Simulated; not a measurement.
# K2SO3: one candidate structure, part 2 of 3

Aim: relax K2SO3 from this start, Ti2CuSb3 type (P-4m2, No. 115), and see where it ends.

DFT PBE, scalar-relativistic, plane waves, PAW. Earlier steps stand in the parts before.

## 3. A loose first relaxation (candidate A)

File input.yaml:

```yaml
crystal:
  lattice:
    - [3.7377550694, 0.0, 0.0]
    - [0.0, 3.7377550694, 0.0]
    - [0.0, 0.0, 8.234625541]
  atoms:
    - { symbol: K, position: [0.0, 0.5, 0.7315] }
    - { symbol: K, position: [0.5, 0.0, 0.2685] }
    - { symbol: S, position: [0.0, 0.0, 0.0], spin: 0.16 }
    - { symbol: O, position: [0.0, 0.5, 0.3835], spin: 1.51 }
    - { symbol: O, position: [0.5, 0.0, 0.6165], spin: 1.51 }
    - { symbol: O, position: [0.5, 0.5, 0.0] }
basis:
  ecutwfc: 420
kpoints:
  mp_grid: { grid: [6, 6, 2] }
hamiltonian:
  xc: pbe
scf:
  occupations: { method: gaussian, width: 0.1 }
  lower_state_search: "off"
output:
  forces: true
  stress: true
  eigenvalues: true
  populations: true
magnetization:
  spin_polarized: true
relax:
  adjacent_minimum: "off"
  f_tol: 0.04
  max_steps: 70
  cell: { stress_tol: 0.4 }
```

On the command line:

```console
> dft run input.yaml --threads 1 --pin off --max-ram 2560MiB --backend cpu --events-out ev --progress --plain --runs-dir out
```

Output:

```text
Warning: RAYON_NUM_THREADS=1 ignored (pool sized by the plan → 1); use --threads N
Engine: dft, aarch64-unknown-linux-gnu
Pseudopotentials: kind: paw
Pseudopotential: K, paw, valence charge 9, recommended cutoff 420 eV (normal), K.paw
Pseudopotential: S, paw, valence charge 6, recommended cutoff 420 eV (normal), S.paw
Pseudopotential: O, paw, valence charge 6, recommended cutoff 420 eV (normal), O.paw
Functional definition: PBE
  parameter kappa = 0.804
  parameter beta = 0.06672455060314922
  exchange = pbe_x(kappa = kappa, mu = beta*pi^2/3)
  correlation = pbe_c(beta = beta)
Crystal: 6 atoms, lattice volume = 115.044 Å³
Basis set: ecut = 420 eV, 2235 PW (Γ), exchange–correlation on 50×50×120 points (8 copies of the dense FFT grid, shifted against one another)
Bands: 29, of which v1, the nominal top of the filled ones, is band 21 counted from 1 (20 counted from 0)
Symmetry: 8 space group operations
Space group: P-4m2 (ITA 115), of the structure as read, at distance tolerance 4.9e-5 Å
Magnetic group: BNS 115.283 (UNI 943), of the structure as read, at distance tolerance 4.9e-5 Å
k-points: 20 of 72
Non-local potential: K, projectors of the file, l = 0: 3, l = 1: 2, l = 2: 2
Non-local potential: S, projectors of the file, l = 0: 2, l = 1: 2, l = 2: 2
Non-local potential: O, projectors of the file, l = 0: 2, l = 1: 2, l = 2: 1
PAW form: soft (Blöchl's): semilocal exchange-correlation on the pseudo side does not see the compensation charge
PAW one-centre angular grid: K, 110 points (default); XC on 64 Gauss nodes
PAW one-centre angular grid: S, 110 points (default); XC on 64 Gauss nodes
PAW one-centre angular grid: O, 110 points (default); XC on 64 Gauss nodes
Initial density: superposition of atomic densities (chi_scale 0.1, normalization cell, long waves kept (reshape's long-wave potential 0.12 eV rms))
Starting moments: Σ|m| = 3.18 μB on 3 of 6 sites
Initial wavefunctions: pseudopotential atomic-orbital guess
Functional: x = pbe(κ = 0.804, μ = 0.2195149727645171), c = pbe(β = 0.06672455060314922)
SCF iter   1: F=—  HF=-5676.214728 eV  |F-HF|=—  |Δ(HF+E_count)|=         —  Δρ=6.33e-2 (↑5.57e-2 ↓6.33e-2)  dr2=2.04e1  dr2_m=4.47e-2  M=3.362 μB ∫|m|=3.396 μB  β_m=0.30  ethr=3.10e-3  ⟨swp⟩=8.0  Hψ=6286  notcnv=0  defer=20
preconditioner: auto → Kerker (q_TF=auto, 2.307 Å⁻¹)  [metal: Δε(μ)=0.007 eV  Ē_g=12.962 eV  σ=0.100 eV  W_gap=0.04  n_scr=26 (ndim 8)  ℏωp=21.3 eV  f_vac=0.000  D(μ)=6.22/eV (n_scr^D=56)]
spin=Collinear: Kerker preconditioning applied to the charge; magnetization (m = ρ↑ − ρ↓) channel mixes plain (no charge-response kernel on spin).
SCF iter   2: F=—  HF=-5672.775790 eV  |F-HF|=—  |Δ(HF+E_count)|=    3.44e0  Δρ=2.40e-2 (↑2.40e-2 ↓2.35e-2)  dr2=3.71e0  dr2_m=1.46e-2  M=2.966 μB ∫|m|=3.035 μB  β_m=0.30  ethr=3.10e-3  ⟨swp⟩=3.0  Hψ=2634  notcnv=0  defer=73
SCF iter   3: F=—  HF=-5671.961769 eV  |F-HF|=—  |Δ(HF+E_count)|=   8.14e-1  Δρ=1.85e-2 (↑1.71e-2 ↓1.85e-2)  dr2=2.43e0  dr2_m=4.68e-2  M=2.642 μB ∫|m|=2.754 μB  β_m=0.30  ethr=3.10e-3  ⟨swp⟩=3.7  Hψ=2414  notcnv=0  defer=62
SCF iter   4: F=—  HF=-5671.663691 eV  |F-HF|=—  |Δ(HF+E_count)|=   2.98e-1  Δρ=1.54e-2 (↑1.07e-2 ↓1.54e-2)  dr2=1.49e0  dr2_m=2.61e-2  M=3.086 μB ∫|m|=3.155 μB  β_m=0.30  ethr=3.10e-3  ⟨swp⟩=2.1  Hψ=1307  notcnv=0  defer=62
SCF iter   5: F=—  HF=-5671.209299 eV  |F-HF|=—  |Δ(HF+E_count)|=   4.54e-1  Δρ=9.19e-3 (↑7.51e-3 ↓9.19e-3)  dr2=5.54e-1  dr2_m=1.76e-2  M=3.094 μB ∫|m|=3.161 μB  β_m=1.00  ethr=3.10e-3  ⟨swp⟩=3.4  Hψ=2442  notcnv=0  defer=71
SCF iter   6: F=—  HF=-5671.257469 eV  |F-HF|=—  |Δ(HF+E_count)|=   4.82e-2  Δρ=2.86e-2 (↑8.15e-3 ↓2.86e-2)  dr2=3.34e0  dr2_m=1.87e-1  M=2.428 μB ∫|m|=2.559 μB  β_m=0.30  ethr=1.32e-3  ⟨swp⟩=3.0  Hψ=1531  notcnv=0  defer=72
SCF iter   7: F=—  HF=-5671.157320 eV  |F-HF|=—  |Δ(HF+E_count)|=   1.00e-1  Δρ=7.29e-3 (↑2.38e-3 ↓7.29e-3)  dr2=1.61e-1  dr2_m=1.31e-2  M=3.052 μB ∫|m|=3.122 μB  β_m=1.00  ethr=1.32e-3  ⟨swp⟩=2.4  Hψ=1786  notcnv=0  defer=72
SCF iter   8: F=—  HF=-5671.155797 eV  |F-HF|=—  |Δ(HF+E_count)|=   1.52e-3  Δρ=6.38e-3 (↑2.16e-3 ↓6.38e-3)  dr2=2.43e-2  dr2_m=1.16e-2  M=2.963 μB ∫|m|=3.035 μB  β_m=0.30  ethr=3.83e-4  ⟨swp⟩=1.9  Hψ=1301  notcnv=0  defer=73
SCF iter   9: F=—  HF=-5671.166361 eV  |F-HF|=—  |Δ(HF+E_count)|=   1.06e-2  Δρ=7.76e-3 (↑1.42e-3 ↓7.76e-3)  dr2=9.33e-2  dr2_m=1.56e-2  M=2.916 μB ∫|m|=2.988 μB  β_m=0.30  ethr=5.79e-5  ⟨swp⟩=1.0  Hψ=1148  notcnv=0  defer=72
SCF iter  10: F=—  HF=-5671.247927 eV  |F-HF|=—  |Δ(HF+E_count)|=   8.16e-2  Δρ=1.96e-2 (↑9.62e-3 ↓1.96e-2)  dr2=1.68e0  dr2_m=5.62e-2  M=3.284 μB ∫|m|=3.347 μB  β_m=0.30  ethr=5.79e-5  ⟨swp⟩=2.8  Hψ=2162  notcnv=0  defer=72
SCF iter  11: F=—  HF=-5671.166508 eV  |F-HF|=—  |Δ(HF+E_count)|=   8.14e-2  Δρ=3.04e-3 (↑3.04e-3 ↓1.68e-3)  dr2=8.69e-3  dr2_m=5.25e-3  M=3.008 μB ∫|m|=3.076 μB  β_m=0.30  ethr=5.79e-5  ⟨swp⟩=2.2  Hψ=2411  notcnv=0  defer=70
SCF iter  12: F=—  HF=-5671.168930 eV  |F-HF|=—  |Δ(HF+E_count)|=   2.42e-3  Δρ=2.75e-3 (↑2.30e-3 ↓2.75e-3)  dr2=1.23e-2  dr2_m=5.73e-3  M=3.017 μB ∫|m|=3.083 μB  β_m=0.30  ethr=2.07e-5  ⟨swp⟩=1.0  Hψ=1131  notcnv=0  defer=70
Mixer restart at iter 12: flushing history
spin-set hold released at iteration 12 (site moments contracting): the magnetisation degrees of freedom join the quasi-Newton model from the next iteration; the mixer history was flushed
SCF iter  13: F=—  HF=-5671.172246 eV  |F-HF|=—  |Δ(HF+E_count)|=   3.32e-3  Δρ=4.95e-3 (↑1.63e-3 ↓4.95e-3)  dr2=2.38e-2  dr2_m=1.05e-2  M=2.958 μB ∫|m|=3.025 μB  β_m=0.52  ethr=2.07e-5  ⟨swp⟩=1.0  Hψ=1090  notcnv=0  defer=70
SCF iter  14: F=—  HF=-5671.178434 eV  |F-HF|=—  |Δ(HF+E_count)|=   6.19e-3  Δρ=4.44e-3 (↑1.96e-3 ↓4.44e-3)  dr2=5.87e-2  dr2_m=5.46e-3  M=3.057 μB ∫|m|=3.117 μB  β_m=0.14  ethr=2.07e-5  ⟨swp⟩=2.3  Hψ=1767  notcnv=0  defer=70
SCF iter  15: F=—  HF=-5671.180828 eV  |F-HF|=—  |Δ(HF+E_count)|=   2.39e-3  Δρ=4.15e-3 (↑6.41e-4 ↓4.15e-3)  dr2=5.80e-3  dr2_m=5.64e-3  M=3.006 μB ∫|m|=3.065 μB  β_m=0.65  ethr=2.07e-5  ⟨swp⟩=1.5  Hψ=1293  notcnv=0  defer=70
SCF iter  16: F=—  HF=-5671.183871 eV  |F-HF|=—  |Δ(HF+E_count)|=   3.04e-3  Δρ=4.07e-3 (↑7.60e-4 ↓4.07e-3)  dr2=1.06e-2  dr2_m=5.34e-3  M=2.999 μB ∫|m|=3.055 μB  β_m=0.12  ethr=1.38e-5  ⟨swp⟩=1.5  Hψ=1313  notcnv=0  defer=70
SCF iter  17: F=—  HF=-5671.183918 eV  |F-HF|=—  |Δ(HF+E_count)|=   4.72e-5  Δρ=2.56e-3 (↑1.54e-3 ↓2.56e-3)  dr2=1.40e-3  dr2_m=4.27e-3  M=3.016 μB ∫|m|=3.070 μB  β_m=0.15  ethr=1.38e-5  ⟨swp⟩=1.6  Hψ=1340  notcnv=0  defer=70
SCF iter  18: F=—  HF=-5671.191011 eV  |F-HF|=—  |Δ(HF+E_count)|=   7.09e-3  Δρ=1.93e-3 (↑1.14e-3 ↓1.93e-3)  dr2=6.24e-3  dr2_m=1.67e-3  M=3.008 μB ∫|m|=3.056 μB  β_m=0.78  ethr=3.32e-6  ⟨swp⟩=2.0  Hψ=1872  notcnv=0  defer=70
SCF iter  19: F=—  HF=-5671.180390 eV  |F-HF|=—  |Δ(HF+E_count)|=   1.06e-2  Δρ=4.82e-3 (↑5.26e-4 ↓4.82e-3)  dr2=1.03e-2  dr2_m=5.71e-3  M=3.052 μB ∫|m|=3.090 μB  β_m=0.89  ethr=3.32e-6  ⟨swp⟩=2.8  Hψ=2606  notcnv=0  defer=73
SCF iter  20: F=—  HF=-5671.191995 eV  |F-HF|=—  |Δ(HF+E_count)|=   1.16e-2  Δρ=1.84e-3 (↑1.83e-4 ↓1.84e-3)  dr2=4.90e-3  dr2_m=8.50e-4  M=3.025 μB ∫|m|=3.069 μB  β_m=0.94  ethr=3.32e-6  ⟨swp⟩=2.7  Hψ=2559  notcnv=0  defer=74
SCF iter  21: F=—  HF=-5671.192286 eV  |F-HF|=—  |Δ(HF+E_count)|=   2.92e-4  Δρ=1.62e-3 (↑1.76e-4 ↓1.62e-3)  dr2=2.74e-3  dr2_m=6.64e-4  M=3.037 μB ∫|m|=3.080 μB  β_m=0.97  ethr=3.32e-6  ⟨swp⟩=1.8  Hψ=1580  notcnv=0  defer=74
SCF iter  22: F=—  HF=-5671.193056 eV  |F-HF|=—  |Δ(HF+E_count)|=   7.70e-4  Δρ=1.16e-3 (↑2.25e-4 ↓1.16e-3)  dr2=1.78e-3  dr2_m=3.29e-4  M=3.070 μB ∫|m|=3.113 μB  β_m=0.99  ethr=3.32e-6  ⟨swp⟩=2.0  Hψ=1810  notcnv=0  defer=74
SCF iter  23: F=—  HF=-5671.193468 eV  |F-HF|=—  |Δ(HF+E_count)|=   4.12e-4  Δρ=6.70e-4 (↑1.24e-4 ↓6.70e-4)  dr2=1.42e-3  dr2_m=1.17e-4  M=3.065 μB ∫|m|=3.107 μB  β_m=0.99  ethr=3.32e-6  ⟨swp⟩=2.0  Hψ=1849  notcnv=0  defer=74
SCF iter  24: F=—  HF=-5671.193473 eV  |F-HF|=—  |Δ(HF+E_count)|=   4.79e-6  Δρ=9.34e-4 (↑2.42e-4 ↓9.34e-4)  dr2=3.57e-3  dr2_m=1.67e-4  M=3.060 μB ∫|m|=3.103 μB  β_m=1.00  ethr=3.32e-6  ⟨swp⟩=2.0  Hψ=1880  notcnv=0  defer=75  recentre
SCF iter  25: F=—  HF=-5671.193470 eV  |F-HF|=—  |Δ(HF+E_count)|=   2.80e-6  Δρ=3.28e-4 (↑1.20e-4 ↓3.28e-4)  dr2=3.61e-4  dr2_m=2.12e-5  M=3.045 μB ∫|m|=3.089 μB  β_m=1.00  ethr=3.32e-6  ⟨swp⟩=1.9  Hψ=1534  notcnv=0  defer=75
SCF iter  26: F=—  HF=-5671.193464 eV  |F-HF|=—  |Δ(HF+E_count)|=   6.00e-6  Δρ=1.57e-4 (↑6.38e-5 ↓1.57e-4)  dr2=4.11e-5  dr2_m=7.77e-6  M=3.040 μB ∫|m|=3.084 μB  β_m=0.76  ethr=8.60e-7  ⟨swp⟩=2.0  Hψ=1566  notcnv=0  defer=75
SCF iter  27: F=—  HF=-5671.193261 eV  |F-HF|=—  |Δ(HF+E_count)|=   2.04e-4  Δρ=1.88e-4 (↑4.92e-5 ↓1.88e-4)  dr2=4.11e-5  dr2_m=1.00e-5  M=3.043 μB ∫|m|=3.088 μB  β_m=1.00  ethr=9.78e-8  ⟨swp⟩=2.4  Hψ=2049  notcnv=0  defer=74
SCF iter  28: F=—  HF=-5671.193277 eV  |F-HF|=—  |Δ(HF+E_count)|=   1.65e-5  Δρ=2.26e-5 (↑2.12e-5 ↓2.26e-5)  dr2=4.74e-7  dr2_m=3.92e-7  M=3.045 μB ∫|m|=3.089 μB  β_m=1.00  ethr=9.78e-8  ⟨swp⟩=2.0  Hψ=1813  notcnv=0  defer=74
SCF iter  29: F=—  HF=-5671.193278 eV  |F-HF|=—  |Δ(HF+E_count)|=   8.57e-7  Δρ=2.93e-5 (↑4.30e-6 ↓2.93e-5)  dr2=2.48e-6  dr2_m=2.03e-7  M=3.047 μB ∫|m|=3.091 μB  β_m=1.00  ethr=1.13e-9  ⟨swp⟩=2.0  Hψ=1896  notcnv=0  defer=74
SCF iter  30: F=—  HF=-5671.193278 eV  |F-HF|=—  |Δ(HF+E_count)|=   1.49e-8  Δρ=7.38e-6 (↑3.78e-6 ↓7.38e-6)  dr2=1.87e-7  dr2_m=1.49e-8  M=3.048 μB ∫|m|=3.092 μB  β_m=1.00  ethr=1.13e-9  ⟨swp⟩=2.2  Hψ=1760  notcnv=0  defer=74
SCF iter  31: F=—  HF=-5671.193278 eV  |F-HF|=—  |Δ(HF+E_count)|=   9.37e-8  Δρ=5.58e-6 (↑3.41e-6 ↓5.58e-6)  dr2=1.18e-7  dr2_m=4.36e-9  M=3.048 μB ∫|m|=3.092 μB  β_m=0.88  ethr=2.38e-10  ⟨swp⟩=12.2  Hψ=5097  notcnv=0
SCF iter  32: F=-5671.193278 eV  HF=-5671.193278 eV  |F-HF|=4.83e-9  |Δ(HF+E_count)|=   1.64e-8  Δρ=1.86e-6 (↑1.04e-6 ↓1.86e-6)  dr2=9.02e-9  dr2_m=9.71e-10  M=3.049 μB ∫|m|=3.092 μB  ethr=2.38e-10  ⟨swp⟩=4.0  Hψ=3346  notcnv=0
SCF 1 converged in 32 iterations: F = -5671.193278 eV  dr2 = 9.02e-9
relax step   1: F+E_penalty+E_count = -5671.19327815 eV  Δ(F+E_penalty+E_count) = +0.000e0 eV  max|allowed force component| = 1.097e0 eV/Å  Δτ_max = 0.0000 Å  P = -1.278 GPa  Ω = 115.044 Å³  (32 SCF iters, dr2 threshold 1.00e-7 eV, accepted)
[... from here on, the SCF cycles and remarks between the steps are left out ...]
relax step   2: F+E_penalty+E_count = -5671.73692923 eV  Δ(F+E_penalty+E_count) = -5.437e-1 eV  max|allowed force component| = 3.237e-1 eV/Å  Δτ_max = 0.1921 Å  P = -2.078 GPa  Ω = 112.372 Å³  energy of the carried Pulay correction = +5.403e-3 eV  (17 SCF iters, dr2 threshold 6.00e-7 eV, accepted)
relax step   3: F+E_penalty+E_count = -5672.12690000 eV  Δ(F+E_penalty+E_count) = -3.900e-1 eV  max|allowed force component| = 4.970e-1 eV/Å  Δτ_max = 0.0798 Å  P = -0.478 GPa  Ω = 104.530 Å³  energy of the carried Pulay correction = +2.202e-2 eV  (19 SCF iters, dr2 threshold 6.00e-7 eV, accepted)
relax step   4: F+E_penalty+E_count = -5672.55547483 eV  Δ(F+E_penalty+E_count) = -4.286e-1 eV  max|allowed force component| = 5.978e-1 eV/Å  Δτ_max = 0.1942 Å  P = +1.213 GPa  Ω = 98.445 Å³  energy of the carried Pulay correction = +3.576e-2 eV  (13 SCF iters, dr2 threshold 6.00e-7 eV, accepted)
relax step   5: F+E_penalty+E_count = -5672.72120265 eV  Δ(F+E_penalty+E_count) = -1.657e-1 eV  max|allowed force component| = 3.177e-1 eV/Å  Δτ_max = 0.1947 Å  P = +0.711 GPa  Ω = 96.890 Å³  energy of the carried Pulay correction = +3.940e-2 eV  (11 SCF iters, dr2 threshold 6.00e-7 eV, accepted)
relax step   6: F+E_penalty+E_count = -5672.69506561 eV  Δ(F+E_penalty+E_count) = +2.614e-2 eV  max|allowed force component| = 2.510e-1 eV/Å  Δτ_max = 0.0680 Å  P = -1.540 GPa  Ω = 100.690 Å³  energy of the carried Pulay correction = +3.060e-2 eV  (9 SCF iters, dr2 threshold 6.00e-7 eV, rejected (line search))
relax step   7: F+E_penalty+E_count = -5672.73697443 eV  Δ(F+E_penalty+E_count) = -1.577e-2 eV  max|allowed force component| = 2.941e-2 eV/Å  Δτ_max = 0.0458 Å  P = +0.085 GPa  Ω = 98.153 Å³  energy of the carried Pulay correction = +3.644e-2 eV  (10 SCF iters, accepted)
relax step   8: F+E_penalty+E_count = -5672.78835838 eV  Δ(F+E_penalty+E_count) = -5.138e-2 eV  max|allowed force component| = 3.394e-2 eV/Å  Δτ_max = 0.0000 Å  P = +0.618 GPa  Ω = 98.153 Å³  stress off target by 2.02e0 GPa  SCF on the basis re-selected at this cell (its energy is not comparable with the rows above)  (8 SCF iters)
relax step   9: F+E_penalty+E_count = -5672.79373164 eV  Δ(F+E_penalty+E_count) = -5.373e-3 eV  max|allowed force component| = 4.193e-2 eV/Å  Δτ_max = 0.0146 Å  P = -0.331 GPa  Ω = 99.878 Å³  energy of the carried Pulay correction = -4.915e-3 eV  (11 SCF iters, dr2 threshold 6.00e-7 eV, accepted)
relax step  10: F+E_penalty+E_count = -5672.79615037 eV  Δ(F+E_penalty+E_count) = -2.419e-3 eV  max|allowed force component| = 6.859e-3 eV/Å  Δτ_max = 0.0058 Å  P = +0.059 GPa  Ω = 99.217 Å³  energy of the carried Pulay correction = -3.343e-3 eV  (8 SCF iters, dr2 threshold 6.00e-7 eV, accepted)
relax step  11: F+E_penalty+E_count = -5672.80048857 eV  Δ(F+E_penalty+E_count) = -4.338e-3 eV  max|allowed force component| = 6.971e-3 eV/Å  Δτ_max = 0.0000 Å  P = +0.123 GPa  Ω = 99.217 Å³  stress off target by 1.60e-1 GPa  SCF on the basis re-selected at this cell (its energy is not comparable with the rows above)  (6 SCF iters)
basis re-selected at this cell: Δ(F+E_penalty+E_count) = -4.338e-3 eV, ΔP = +0.064 GPa vs the last step (what re-selecting the basis moved, of the pressure what is left beyond the Pulay correction that the steps carried, after the strain that the cell walked since its last selection, with what the two solves' SCF thresholds leave and, on support functions, any second-order correction that the steps lacked; it is no measure of the basis error at this ecutwfc). This SCF's stress stands 1.60e-1 GPa from its target on what of the cell is left free (relax.cell.stress_tol is 4.00e-1 GPa) and its largest allowed force component is 6.97e-3 eV/Å (relax.f_tol is 4.00e-2 eV/Å): within both
SCF converged after 6 iterations
Magnetization: 2.6268 μB (22.3134 up, 19.6866 down)
Absolute magnetization: 2.6618 μB (∫|ρ↑−ρ↓|, with the PAW one-centre terms)
Spin contamination: 0.0238 ħ² per cell (⟨S²⟩ above its minimum at these occupations)
Per-site moments (μB) at R_I (Å): [(0.006658968032403284, 1.0465022474003496), (0.006658968032403067, 1.0465022474003505), (0.0033284101366067194, 0.9417549346101345), (1.2597365251222303, 1.0465022474003496), (1.2597365251222317, 1.0465022474003505), (0.0006472121420433932, 0.9417549346101345)]
Free energy (F): -5672.800489 eV
Harris-Foulkes:  -5672.800489 eV  (|F-HF|=1.89e-10)
Internal energy: -5672.792960 eV  (E = F + TS)
E sigma→0 (E₀):  -5672.796724 eV
Entropy (-TS):   -0.007529 eV (-1.255 meV/atom)
Fermi energy:    5.023438 eV
--- Per-component energies (eV) ---
  E_band       = -217.211314
  E_kinetic    = 1123.542593
  E_local      = -2189.220897  (includes V_loc(G=0)·N_el)
  E_nonlocal   = 201.373454
  E_hartree    = 753.188749
  E_xc         = -584.247968
  E_vxc        = -693.434070  (∫ρ·V_xc dr)
  E_paw        = -2634.551856  (= ΣΔE_a)
  E_vpaw       = -165.855708  (= ΣTr[D̂ρ^β])
  E_aug_tail   = 0.006771  (compensation charges beyond the density's cutoff)
  E_ewald      = -2342.883806
  E_smearing   = -0.007529  (= −TS)
  E_closure    = -0.000000  (closes the sum)
  Σ components = -5672.800489   (vs F -5672.800489, Δ=0.00e0)
--- Forces (eV/Å), atoms counted from 1 ---
  atom   1  K     -0.00000000    -0.00000000     0.00697087
  atom   2  K     -0.00000000    -0.00000000    -0.00697087
  atom   3  S      0.00000000     0.00000000    -0.00000000
  atom   4  O     -0.00000000    -0.00000000     0.00619007
  atom   5  O     -0.00000000    -0.00000000    -0.00619007
  atom   6  O     -0.00000000    -0.00000000     0.00000000
  max |Σ_I F_I| component: 8.08e-18 eV/Å
--- Stress (GPa, compression-positive) ---
        0.103705       0.000000      -0.000000
        0.000000       0.103705      -0.000000
       -0.000000      -0.000000       0.160212
  P = ⅓ Tr σ = 0.1225 GPa (1.225 kbar)
--- Band table (eV; the first three rows and the last of 40) ---
  k-point 0 ↑: bands = ["-23.8564", "-23.8416", "-13.5090", "-12.9563", "-11.3874", "-7.2960", "-7.0271", "-6.9560", "-6.9560", "-6.9358", "-6.9358", "-5.7274", "0.6810", "0.7100", "0.7100", "2.2979", "2.2979", "2.5665", "3.1788", "4.0116", "4.0116", "5.1124", "7.7923", "7.7923", "9.2192", "10.3916", "11.3614", "11.7321", "12.4924"]
[... 3 lines left out ...]
--- Relaxed structure (9 steps of the walk, 8 accepted, 2 SCFs on fresh bases) ---
  F+E_penalty+E_count = -5672.80048857 eV   max|allowed force component| = 6.971e-3 eV/Å   (the final SCF, on the basis selected at the relaxed cell)
  cell:  # Å, volume = 99.2171 Å³
    - [3.228709335654399, -1.1840938733542624e-33, -4.1073256231975975e-33]
    - [-1.1840938733542624e-33, 3.2287093356543988, 0.0]
    - [-9.048824188315787e-33, 0.0, 9.517627677584642]
  atoms:
    - { symbol: K, position: [4.578333708055873e-34, 0.49999999999999994, 0.7080054925041244] }
    - { symbol: K, position: [0.5, 4.276423536147513e-50, 0.2919945074958757] }
    - { symbol: S, position: [1.1180151364455323e-33, 6.444975226085069e-83, -1.4000251794524836e-18] }
    - { symbol: O, position: [-9.784645193183903e-34, 0.49999999999999994, 0.4414500827786626] }
    - { symbol: O, position: [0.5, 4.276423536147513e-50, 0.5585499172213376] }
    - { symbol: O, position: [0.5, 0.49999999999999994, -1.4000251794524836e-18] }
--- Löwdin populations: 6 sites ---
  site symbol       q [e]    m [muB]
     0      K      8.1784     0.0011
     1      K      8.1784     0.0011
     2      S      5.8152     0.0050
     3      O      6.5191     1.3178
     4      O      6.5191     1.3178
     5      O      6.5741     0.0004
  spilling = 0.005139 (of n_electrons = 42.000000)
```

It took 3.5 min on 1 thread of Arm Neoverse V1, shared host; peak memory 0.42 GiB.

Step by step:

```
step  E - E(step 1) (eV/cell)  largest force component (eV/Å)  pressure (GPa)  volume (Å³)
   1                   0.0000                          1.0974           -1.28       115.04
   2                  -0.5437                          0.3237           -2.08       112.37
   3                  -0.9336                          0.4970           -0.48       104.53
   4                  -1.3622                          0.5978            1.21        98.45
   5                  -1.5279                          0.3177            0.71        96.89
   6                  -1.5018                          0.2510           -1.54       100.69
   7                  -1.5437                          0.0294            0.08        98.15
   8                  -1.5951                          0.0339            0.62        98.15
   9                  -1.6005                          0.0419           -0.33        99.88
  10                  -1.6029                          0.0069            0.06        99.22
  11                  -1.6072                          0.0070            0.12        99.22
```

Step 1 is the start. Steps 8, 11 each repeat the geometry before them on a plane-wave basis chosen anew, so the energy can jump there without any move. Step 6 was tried and not accepted.

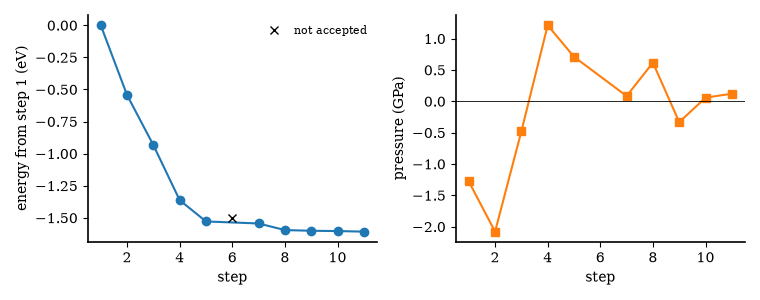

Energy and pressure along the relaxation.

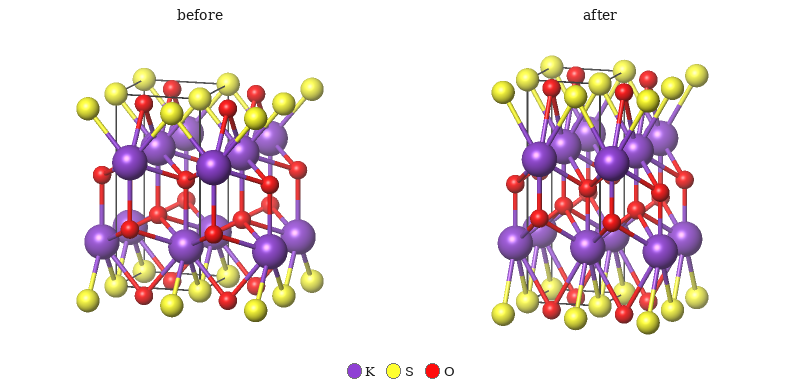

The structure before (left) and after (right) the relaxation, drawn at the same scale.

|  | before | after | change |
| --- | --- | --- | --- |
| a (Å) | 3.738 | 3.229 | -13.6 % |
| b (Å) | 3.738 | 3.229 | -13.6 % |
| c (Å) | 8.235 | 9.518 | +15.6 % |
| volume (Å³/atom) | 19.17 | 16.54 | -13.8 % |
| shortest distance (Å) | 2.643 | 2.283 | -13.6 % |
| space group (0.01 Å) | P-4m2 | P-4m2 | same |

Forces and stress were held to the start's 8 operations: a distortion of lower symmetry was not tested.

By site:

| atom | moment in the atom's sphere (μB) | Löwdin electrons |
| --- | --- | --- |
| K1 | 0.01 | 8.18 |
| K2 | 0.01 | 8.18 |
| S3 | 0.00 | 5.82 |
| O4 | 1.26 | 6.52 |
| O5 | 1.26 | 6.52 |
| O6 | 0.00 | 6.57 |

The Löwdin counts miss 0.22 of the 42 electrons, which the atomic orbitals do not span, so they are no charges.

(Continued in part 3 of 3.)
